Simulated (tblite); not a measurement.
# Geometry relaxation, with input and output: C₅H₉N₃OSi (part 1 of 2)

C₅H₉N₃OSi, SMILES C[SiH2]Oc1nncnc1C, computed with GFN2-xTB geometry optimisation, gas phase (tblite 0.8.0).

It belongs to a series of runs on one base structure; here: H on Si replaced by CH3.

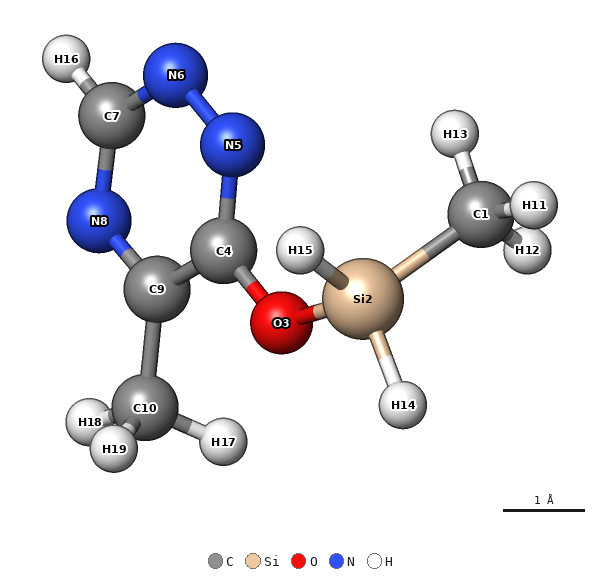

Figure 1. The input geometry (ball-and-stick view, seen at a tilt; atoms are numbered from 1 in the order of the input).

Input:
```
{"job": {"kind": "relax", "xc": "GFN2-xTB", "basis": "xTB"}, "charge": 0, "multiplicity": 1}
C      3.074400    -0.274500    -0.531100
Si     2.028400    -0.766400     0.907800
O      0.410600    -0.775000     0.619400
C     -0.419300     0.270700     0.233200
N      0.108100     1.483700     0.031600
N     -0.721900     2.493100    -0.355100
C     -2.031700     2.235400    -0.497800
N     -2.611300     1.044400    -0.290500
C     -1.772600     0.041200     0.082100
C     -2.383200    -1.307800     0.320700
H      4.129200    -0.340600    -0.295500
H      2.871100    -0.920900    -1.390800
H      2.853200     0.760300    -0.823400
H      2.419800    -2.148600     1.317900
H      2.315000     0.108900     2.086900
H     -2.668800     3.058400    -0.782300
H     -1.940100    -2.039200    -0.362300
H     -3.461200    -1.292200     0.142600
H     -2.209600    -1.621500     1.355600
```

The first line tells a small driver script what to run in tblite; the rest is the geometry in Å.

Launch command:
```bash
OMP_NUM_THREADS=1 python <driver script> task.json out
```

The program's output:
```
step      E/eV     max force
  0    -812.89370    2.653
  1    -813.15187    0.903
  2    -813.18852    0.519
  3    -813.21575    0.478
  4    -813.23472    0.450
  5    -813.25623    0.402
  6    -813.27033    0.422
  7    -813.28706    0.374
  8    -813.30144    0.302
  9    -813.31265    0.210
 10    -813.31963    0.151
 11    -813.32291    0.130
 12    -813.32449    0.099
 13    -813.32554    0.063
 14    -813.32636    0.075
 15    -813.32711    0.067
 16    -813.32773    0.061
 17    -813.32821    0.047
 18    -813.32860    0.046
 19    -813.32901    0.047
 20    -813.32949    0.057
 21    -813.33004    0.059
 22    -813.33056    0.048
 23    -813.33098    0.045
 24    -813.33130    0.037
 25    -813.33158    0.044
 26    -813.33184    0.044
 27    -813.33209    0.040
 28    -813.33234    0.040
 29    -813.33260    0.046
 30    -813.33286    0.056
 31    -813.33312    0.060
 32    -813.33341    0.057
 33    -813.33372    0.049
 34    -813.33403    0.039
 35    -813.33432    0.051
 36    -813.33460    0.055
 37    -813.33487    0.047
 38    -813.33515    0.038
 39    -813.33542    0.058
 40    -813.33572    0.066
 41    -813.33607    0.057
 42    -813.33641    0.038
 43    -813.33665    0.029
 44    -813.33679    0.021
 45    -813.33689    0.022
 46    -813.33698    0.025
 47    -813.33705    0.025
 48    -813.33712    0.021
 49    -813.33719    0.024
 50    -813.33730    0.035
 51    -813.33748    0.042
 52    -813.33767    0.033
 53    -813.33780    0.030
 54    -813.33786    0.027
 55    -813.33791    0.021
 56    -813.33797    0.028
 57    -813.33805    0.027
 58    -813.33810    0.016
 59    -813.33813    0.011
 60    -813.33814    0.011
 61    -813.33816    0.013
 62    -813.33817    0.013
 63    -813.33819    0.011
 64    -813.33821    0.010
 65    -813.33822    0.011
 66    -813.33824    0.014
 67    -813.33827    0.013
 68    -813.33829    0.009
```

Trajectory as extended XYZ (Å, eV, eV/Å), 25 of the 69 frames kept, from step=0 to step=68:
```
19
Properties=species:S:1:pos:R:3:forces:R:3 step=0 energy=-812.89370
C     3.0744   -0.2745   -0.5311    0.1060   0.4990  -1.0170
Si    2.0284   -0.7664    0.9078    0.3490  -0.1930   1.6660
O     0.4106   -0.7750    0.6194   -1.3940   1.4850  -0.6460
C    -0.4193    0.2707    0.2332    2.5540  -0.1470   0.4970
N     0.1081    1.4837    0.0316   -1.8760   0.7400  -0.5900
N    -0.7219    2.4931   -0.3551   -0.0070  -1.9660   0.5370
C    -2.0317    2.2354   -0.4978    1.3860  -0.6320   0.4390
N    -2.6113    1.0444   -0.2905    1.6070  -0.4950   0.3610
C    -1.7726    0.0412    0.0821   -2.5900   0.3120  -0.4800
C    -2.3832   -1.3078    0.3207   -0.1140   0.0610  -0.0580
H     4.1292   -0.3406   -0.2955    0.0270  -0.0060  -0.0400
H     2.8711   -0.9209   -1.3908    0.1540   0.1990   0.0550
H     2.8532    0.7603   -0.8234    0.1520  -0.2990  -0.0460
H     2.4198   -2.1486    1.3179   -0.5920   0.3320  -0.2220
H     2.3150    0.1089    2.0869   -0.2310  -0.1970  -0.4090
H    -2.6688    3.0584   -0.7823    0.0770  -0.0150  -0.0330
H    -1.9401   -2.0392   -0.3623    0.0720   0.0960   0.2420
H    -3.4612   -1.2922    0.1426    0.1910   0.2060   0.0050
H    -2.2096   -1.6215    1.3556    0.1300   0.0180  -0.2620
19
Properties=species:S:1:pos:R:3:forces:R:3 step=3 energy=-813.21575
C     3.0737   -0.2658   -0.5470   -0.0650  -0.0060   0.0850
Si    2.0365   -0.7657    0.9519   -0.1120   0.1820  -0.2070
O     0.3925   -0.7284    0.6049    0.2380   0.0840   0.0690
C    -0.4024    0.2715    0.2381    0.1510  -0.1220   0.0620
N     0.0803    1.4805    0.0235   -0.0100   0.1190  -0.0560
N    -0.7252    2.4552   -0.3440    0.2720   0.0420   0.0490
C    -2.0037    2.2229   -0.4867    0.1120  -0.3320   0.1310
N    -2.5799    1.0331   -0.2831   -0.0540  -0.0720   0.0060
C    -1.7970    0.0395    0.0784   -0.2520  -0.1600   0.0020
C    -2.3916   -1.3072    0.3179    0.0480   0.0350  -0.0160
H     4.1290   -0.3395   -0.3009   -0.0190   0.0300  -0.0950
H     2.8771   -0.9150   -1.3963    0.0410   0.0670  -0.0590
H     2.8582    0.7588   -0.8315    0.0400   0.0210  -0.1130
H     2.3864   -2.1401    1.3092   -0.4690  -0.0760  -0.0480
H     2.3039    0.1072    2.0780   -0.0910   0.1940   0.1890
H    -2.6502    3.0415   -0.7781    0.1360  -0.0780   0.0150
H    -1.9351   -2.0346   -0.3516    0.0660  -0.0120   0.0500
H    -3.4601   -1.2845    0.1422   -0.1070   0.0920  -0.0300
H    -2.2022   -1.6200    1.3441    0.0730  -0.0070  -0.0350
19
Properties=species:S:1:pos:R:3:forces:R:3 step=6 energy=-813.27033
C     3.0681   -0.2610   -0.5473    0.1050   0.0890  -0.1510
Si    2.0338   -0.7405    0.9554    0.1400   0.0890  -0.0330
O     0.4140   -0.6998    0.6080   -0.1900  -0.3670   0.0830
C    -0.4070    0.2672    0.2409    0.2110   0.0150   0.0190
N     0.0861    1.4710    0.0214    0.1770   0.0140   0.0560
N    -0.7062    2.4480   -0.3362   -0.0530  -0.0480  -0.0130
C    -1.9834    2.1947   -0.4705    0.0010   0.1480  -0.0610
N    -2.5767    1.0179   -0.2794    0.0150  -0.0040   0.0050
C    -1.8006    0.0215    0.0824    0.0920   0.0950  -0.0010
C    -2.3989   -1.3110    0.3152    0.0310  -0.1100   0.0390
H     4.1259   -0.3347   -0.3163    0.0330   0.0240  -0.0030
H     2.8848   -0.9031   -1.4072   -0.0580   0.0080   0.0450
H     2.8660    0.7625   -0.8518   -0.0020   0.0120  -0.0200
H     2.2985   -2.1422    1.2964   -0.3550   0.0490  -0.0370
H     2.2840    0.1309    2.0956   -0.0340   0.0890   0.0600
H    -2.6151    3.0135   -0.7706   -0.0810   0.1170  -0.0260
H    -1.9239   -2.0349   -0.3404   -0.0350  -0.1150  -0.0950
H    -3.4704   -1.2701    0.1387    0.0560  -0.0380   0.0040
H    -2.1889   -1.6207    1.3348   -0.0540  -0.0670   0.1290
19
Properties=species:S:1:pos:R:3:forces:R:3 step=8 energy=-813.30144
C     3.0726   -0.2511   -0.5578    0.0500   0.0470  -0.0170
Si    2.0411   -0.7159    0.9515   -0.0150  -0.0670   0.2010
O     0.4147   -0.7130    0.6179   -0.1600  -0.1260  -0.0030
C    -0.3914    0.2632    0.2451   -0.1380  -0.0370  -0.0040
N     0.1052    1.4667    0.0248    0.0200  -0.1320   0.0720
N    -0.6952    2.4416   -0.3324   -0.0650  -0.1280  -0.0010
C    -1.9714    2.1854   -0.4646   -0.0330   0.1870  -0.0960
N    -2.5740    1.0092   -0.2770    0.1940   0.0610   0.0210
C    -1.7962    0.0156    0.0852    0.2970   0.0470   0.0270
C    -2.3986   -1.3212    0.3168    0.1150   0.0460   0.0220
H     4.1273   -0.3291   -0.3271    0.1260   0.0330   0.0080
H     2.8846   -0.8952   -1.4111   -0.0850  -0.0730  -0.0200
H     2.8709    0.7672   -0.8675   -0.0060   0.1370  -0.0420
H     2.2095   -2.1396    1.2851   -0.1740   0.1730  -0.0340
H     2.2683    0.1551    2.1132   -0.0150  -0.0530  -0.1640
H    -2.5996    3.0064   -0.7683   -0.0810   0.1080  -0.0130
H    -1.9200   -2.0450   -0.3410   -0.1100  -0.0540  -0.0280
H    -3.4725   -1.2640    0.1368    0.1850  -0.1070   0.0380
H    -2.1852   -1.6271    1.3395   -0.1030  -0.0630   0.0340
19
Properties=species:S:1:pos:R:3:forces:R:3 step=11 energy=-813.32291
C     3.0780   -0.2412   -0.5632   -0.0380   0.0100   0.0660
Si    2.0390   -0.7052    0.9560   -0.0900   0.0050  -0.0940
O     0.4060   -0.7321    0.6247    0.0480   0.0490  -0.0150
C    -0.3845    0.2539    0.2498   -0.0200  -0.0340   0.0180
N     0.1146    1.4567    0.0320   -0.0640  -0.0280   0.0150
N    -0.6871    2.4312   -0.3304    0.0890   0.0350  -0.0070
C    -1.9654    2.1902   -0.4681    0.0530  -0.0280  -0.0020
N    -2.5582    1.0094   -0.2744    0.0140   0.0320  -0.0100
C    -1.7800    0.0148    0.0877   -0.0740  -0.0340  -0.0070
C    -2.3862   -1.3234    0.3200    0.0410   0.0080   0.0080
H     4.1371   -0.3219   -0.3341   -0.0270   0.0390  -0.0330
H     2.8769   -0.8949   -1.4115   -0.0260   0.0230   0.0770
H     2.8743    0.7793   -0.8794    0.0270  -0.0080   0.0100
H     2.1423   -2.1263    1.2770   -0.0080  -0.0150   0.0350
H     2.2584    0.1671    2.1109    0.0090  -0.0010  -0.0960
H    -2.5983    3.0134   -0.7683    0.0330  -0.0040   0.0160
H    -1.9273   -2.0557   -0.3436   -0.0170   0.0010   0.0240
H    -3.4572   -1.2694    0.1390    0.0610  -0.0260   0.0140
H    -2.1921   -1.6368    1.3452   -0.0110  -0.0240  -0.0190
19
Properties=species:S:1:pos:R:3:forces:R:3 step=14 energy=-813.32636
C     3.0759   -0.2379   -0.5591    0.0050   0.0210  -0.0190
Si    2.0324   -0.7044    0.9505    0.0250  -0.0250   0.0050
O     0.4059   -0.7312    0.6234   -0.0620  -0.0370  -0.0190
C    -0.3880    0.2506    0.2515   -0.0070   0.0320  -0.0110
N     0.1126    1.4522    0.0350    0.0600   0.0170   0.0070
N    -0.6795    2.4314   -0.3307   -0.0020  -0.0090   0.0040
C    -1.9586    2.1906   -0.4692    0.0240   0.0110   0.0000
N    -2.5544    1.0121   -0.2750   -0.0220   0.0000  -0.0090
C    -1.7816    0.0130    0.0877   -0.0080   0.0220   0.0000
C    -2.3820   -1.3242    0.3213   -0.0360  -0.0340   0.0020
H     4.1360   -0.3169   -0.3378   -0.0120   0.0130   0.0120
H     2.8726   -0.8930   -1.4041   -0.0260   0.0000   0.0190
H     2.8771    0.7812   -0.8802   -0.0090   0.0180   0.0140
H     2.1306   -2.1249    1.2791    0.0030  -0.0090   0.0210
H     2.2578    0.1691    2.0998    0.0110   0.0290  -0.0420
H    -2.5936    3.0136   -0.7666    0.0460   0.0000   0.0040
H    -1.9291   -2.0579   -0.3421    0.0390  -0.0190  -0.0070
H    -3.4503   -1.2731    0.1405   -0.0560  -0.0140  -0.0030
H    -2.1935   -1.6411    1.3451    0.0290  -0.0150   0.0230
19
Properties=species:S:1:pos:R:3:forces:R:3 step=17 energy=-813.32821
C     3.0744   -0.2334   -0.5581   -0.0130  -0.0040  -0.0050
Si    2.0289   -0.7067    0.9464   -0.0270  -0.0070   0.0320
O     0.3995   -0.7358    0.6203    0.0080  -0.0180  -0.0050
C    -0.3898    0.2514    0.2515    0.0040  -0.0240  -0.0040
N     0.1177    1.4508    0.0377   -0.0050  -0.0280  -0.0050
N    -0.6731    2.4308   -0.3300    0.0000  -0.0180   0.0190
C    -1.9517    2.1910   -0.4697   -0.0120  -0.0060   0.0060
N    -2.5545    1.0145   -0.2765    0.0140  -0.0020   0.0050
C    -1.7849    0.0136    0.0877    0.0210  -0.0090   0.0050
C    -2.3829   -1.3281    0.3224   -0.0030   0.0260  -0.0080
H     4.1341   -0.3118   -0.3385    0.0080  -0.0050   0.0210
H     2.8661   -0.8918   -1.3975   -0.0060  -0.0020  -0.0470
H     2.8773    0.7854   -0.8788   -0.0310   0.0290   0.0040
H     2.1235   -2.1255    1.2837    0.0100  -0.0030   0.0090
H     2.2591    0.1749    2.0870    0.0010   0.0330  -0.0080
H    -2.5844    3.0148   -0.7653    0.0260   0.0300  -0.0150
H    -1.9256   -2.0612   -0.3415    0.0050   0.0240   0.0180
H    -3.4525   -1.2781    0.1414   -0.0080  -0.0270   0.0070
H    -2.1909   -1.6456    1.3470    0.0090   0.0130  -0.0270
19
Properties=species:S:1:pos:R:3:forces:R:3 step=20 energy=-813.32949
C     3.0710   -0.2309   -0.5586   -0.0230  -0.0110   0.0050
Si    2.0243   -0.7093    0.9476    0.0270   0.0250  -0.0350
O     0.3958   -0.7424    0.6172    0.0260  -0.0200   0.0100
C    -0.3902    0.2480    0.2506    0.0080  -0.0410   0.0000
N     0.1208    1.4459    0.0386   -0.0230  -0.0240   0.0020
N    -0.6691    2.4276   -0.3265    0.0170  -0.0010   0.0070
C    -1.9481    2.1909   -0.4688    0.0140   0.0090   0.0050
N    -2.5532    1.0156   -0.2770   -0.0020   0.0100   0.0000
C    -1.7854    0.0134    0.0880   -0.0290   0.0020  -0.0130
C    -2.3847   -1.3275    0.3218    0.0140   0.0010   0.0020
H     4.1320   -0.3091   -0.3357   -0.0560  -0.0020  -0.0110
H     2.8613   -0.8900   -1.3995    0.0220   0.0480  -0.0030
H     2.8723    0.7909   -0.8763   -0.0150  -0.0500   0.0190
H     2.1217   -2.1269    1.2888    0.0090   0.0040   0.0110
H     2.2600    0.1845    2.0771   -0.0150   0.0210   0.0090
H    -2.5735    3.0199   -0.7668    0.0080   0.0020  -0.0060
H    -1.9218   -2.0595   -0.3389   -0.0070   0.0140  -0.0140
H    -3.4558   -1.2855    0.1430    0.0330  -0.0040   0.0040
H    -2.1873   -1.6463    1.3446   -0.0070   0.0180   0.0040
19
Properties=species:S:1:pos:R:3:forces:R:3 step=23 energy=-813.33098
C     3.0632   -0.2295   -0.5587   -0.0050  -0.0050  -0.0070
Si    2.0218   -0.7097    0.9466    0.0070  -0.0020   0.0200
O     0.3942   -0.7538    0.6145   -0.0240   0.0000   0.0020
C    -0.3909    0.2381    0.2491   -0.0150   0.0130  -0.0050
N     0.1225    1.4353    0.0406    0.0310  -0.0070   0.0190
N    -0.6618    2.4224   -0.3208    0.0190  -0.0110  -0.0040
C    -1.9415    2.1924   -0.4672    0.0240   0.0060  -0.0040
N    -2.5515    1.0189   -0.2775   -0.0050   0.0150  -0.0040
C    -1.7881    0.0133    0.0867   -0.0010   0.0020  -0.0070
C    -2.3849   -1.3268    0.3215    0.0030  -0.0290   0.0060
H     4.1224   -0.3063   -0.3334   -0.0040  -0.0020  -0.0130
H     2.8580   -0.8815   -1.4045    0.0060   0.0080  -0.0220
H     2.8627    0.7923   -0.8706   -0.0180  -0.0020   0.0070
H     2.1209   -2.1266    1.2968    0.0170   0.0370   0.0080
H     2.2584    0.1997    2.0654   -0.0290  -0.0100  -0.0010
H    -2.5584    3.0267   -0.7696   -0.0060  -0.0230   0.0110
H    -1.9180   -2.0555   -0.3382    0.0040  -0.0200  -0.0400
H    -3.4556   -1.2956    0.1455   -0.0030   0.0230  -0.0090
H    -2.1835   -1.6443    1.3428   -0.0020   0.0080   0.0430
19
Properties=species:S:1:pos:R:3:forces:R:3 step=26 energy=-813.33184
C     3.0582   -0.2295   -0.5597    0.0010   0.0050  -0.0110
Si    2.0201   -0.7089    0.9472   -0.0420   0.0070  -0.0100
O     0.3912   -0.7598    0.6139   -0.0100  -0.0010   0.0060
C    -0.3922    0.2335    0.2482    0.0110   0.0040   0.0100
N     0.1265    1.4289    0.0441    0.0030   0.0080   0.0040
N    -0.6545    2.4186   -0.3183    0.0120   0.0040  -0.0040
C    -1.9347    2.1930   -0.4666    0.0070  -0.0190  -0.0030
N    -2.5504    1.0218   -0.2779    0.0230  -0.0180   0.0050
C    -1.7900    0.0130    0.0850    0.0180  -0.0130   0.0040
C    -2.3840   -1.3294    0.3219    0.0000   0.0140  -0.0080
H     4.1169   -0.3050   -0.3343    0.0200   0.0020  -0.0080
H     2.8572   -0.8758   -1.4103   -0.0140  -0.0160  -0.0160
H     2.8552    0.7926   -0.8668   -0.0130   0.0240  -0.0020
H     2.1220   -2.1221    1.3024    0.0230  -0.0010   0.0190
H     2.2530    0.2069    2.0603   -0.0260  -0.0020   0.0130
H    -2.5510    3.0273   -0.7696    0.0070  -0.0070   0.0100
H    -1.9162   -2.0556   -0.3423   -0.0150  -0.0010   0.0190
H    -3.4550   -1.2978    0.1457    0.0000   0.0080  -0.0020
H    -2.1821   -1.6422    1.3463   -0.0040   0.0000  -0.0260
19
Properties=species:S:1:pos:R:3:forces:R:3 step=28 energy=-813.33234
C     3.0551   -0.2290   -0.5615   -0.0040   0.0090  -0.0070
Si    2.0160   -0.7081    0.9471    0.0110   0.0090  -0.0320
O     0.3877   -0.7639    0.6140    0.0090  -0.0160   0.0130
C    -0.3924    0.2314    0.2484    0.0220  -0.0070   0.0140
N     0.1299    1.4255    0.0468   -0.0100   0.0060  -0.0050
N    -0.6489    2.4162   -0.3172   -0.0040   0.0070  -0.0030
C    -1.9293    2.1920   -0.4665    0.0000  -0.0090   0.0000
N    -2.5479    1.0222   -0.2779    0.0150  -0.0120  -0.0020
C    -1.7896    0.0118    0.0843    0.0110  -0.0010   0.0020
C    -2.3839   -1.3303    0.3216   -0.0040   0.0230  -0.0100
H     4.1148   -0.3040   -0.3358   -0.0180   0.0090  -0.0160
H     2.8554   -0.8733   -1.4153   -0.0130   0.0060   0.0210
H     2.8491    0.7949   -0.8644    0.0050  -0.0080  -0.0030
H     2.1251   -2.1190    1.3078    0.0160  -0.0090   0.0180
H     2.2470    0.2112    2.0578   -0.0280  -0.0010   0.0100
H    -2.5456    3.0267   -0.7686    0.0130  -0.0020   0.0050
H    -1.9161   -2.0560   -0.3436   -0.0190  -0.0010   0.0330
H    -3.4549   -1.2983    0.1455    0.0040   0.0060   0.0000
H    -2.1814   -1.6408    1.3467   -0.0060  -0.0090  -0.0380
19
Properties=species:S:1:pos:R:3:forces:R:3 step=31 energy=-813.33312
C     3.0493   -0.2269   -0.5650   -0.0100   0.0090   0.0080
Si    2.0122   -0.7066    0.9444    0.0490  -0.0180   0.0300
O     0.3840   -0.7722    0.6157    0.0280   0.0010   0.0030
C    -0.3904    0.2271    0.2504    0.0020  -0.0080   0.0000
N     0.1347    1.4203    0.0505    0.0150  -0.0150  -0.0050
N    -0.6409    2.4130   -0.3156   -0.0040  -0.0150   0.0090
C    -1.9211    2.1899   -0.4663   -0.0040   0.0160   0.0040
N    -2.5424    1.0219   -0.2785   -0.0120   0.0110  -0.0150
C    -1.7869    0.0103    0.0834    0.0000   0.0090  -0.0010
C    -2.3843   -1.3290    0.3197   -0.0090  -0.0110   0.0010
H     4.1092   -0.3009   -0.3402   -0.0150   0.0110  -0.0120
H     2.8503   -0.8689   -1.4205   -0.0200   0.0060   0.0190
H     2.8403    0.7978   -0.8618    0.0110   0.0010  -0.0230
H     2.1327   -2.1144    1.3187    0.0080   0.0100   0.0000
H     2.2334    0.2173    2.0546   -0.0200  -0.0070  -0.0090
H    -2.5355    3.0258   -0.7666    0.0000   0.0140  -0.0080
H    -1.9183   -2.0573   -0.3418    0.0000  -0.0180  -0.0090
H    -3.4549   -1.2976    0.1449   -0.0160   0.0200  -0.0080
H    -2.1811   -1.6402    1.3431   -0.0050  -0.0160   0.0150
19
Properties=species:S:1:pos:R:3:forces:R:3 step=34 energy=-813.33403
C     3.0412   -0.2226   -0.5678    0.0060   0.0080   0.0040
Si    2.0145   -0.7067    0.9450   -0.0240   0.0040   0.0310
O     0.3850   -0.7816    0.6185    0.0090   0.0160  -0.0130
C    -0.3866    0.2204    0.2532   -0.0110  -0.0100  -0.0130
N     0.1420    1.4123    0.0536   -0.0040  -0.0130  -0.0060
N    -0.6314    2.4071   -0.3123    0.0130  -0.0030   0.0120
C    -1.9121    2.1891   -0.4653    0.0040   0.0000   0.0020
N    -2.5369    1.0223   -0.2814    0.0100  -0.0050   0.0010
C    -1.7840    0.0090    0.0823   -0.0060  -0.0200   0.0010
C    -2.3861   -1.3289    0.3176   -0.0020  -0.0190   0.0080
H     4.1009   -0.2953   -0.3481    0.0330   0.0040  -0.0030
H     2.8402   -0.8630   -1.4229   -0.0310  -0.0150  -0.0030
H     2.8320    0.8017   -0.8631   -0.0090   0.0240  -0.0210
H     2.1425   -2.1086    1.3316    0.0180  -0.0240  -0.0040
H     2.2136    0.2237    2.0510    0.0150   0.0210   0.0220
H    -2.5236    3.0273   -0.7653    0.0040   0.0150  -0.0080
H    -1.9220   -2.0618   -0.3406   -0.0080   0.0030  -0.0270
H    -3.4569   -1.2930    0.1429    0.0000   0.0120  -0.0050
H    -2.1822   -1.6424    1.3403   -0.0190   0.0000   0.0220
```

Time and hardware: the GFN2-xTB geometry optimisation behind this (19 atoms in its input) took 0.97 s of wall time on one thread of Arm Neoverse N1, with a peak memory of 0.18 GiB. The host was shared with other jobs, which can slow a run.
